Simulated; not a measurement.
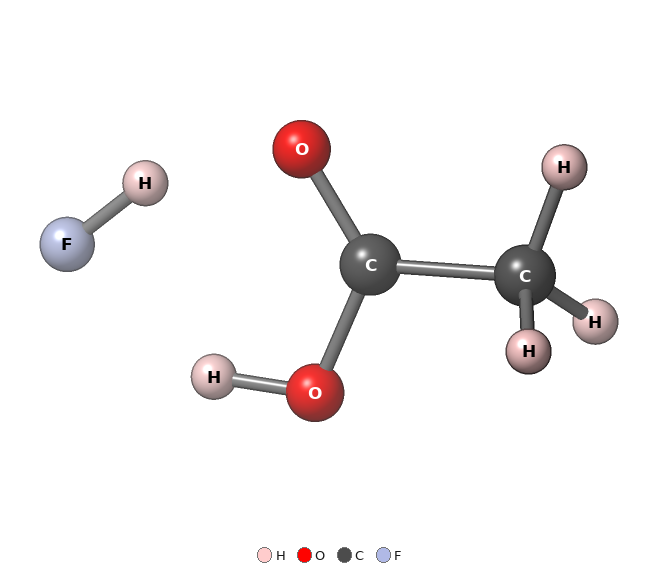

Atoms fade into the background with distance from the viewer. The computed structure is the end point of a PBE0-D4/def2-TZVP optimisation.

**List the symmetry elements and name the point group.**

It has 1 mirror plane, so the point group is Cs. The group has 2 operations. The geometry is achiral, and symmetry allows a dipole moment.

The PBE0-D4/def2-TZVP run behind this (10 atoms in its input) took 52 s of wall time on 4 threads of Arm Neoverse V1. The host was shared, and the program was a development build.
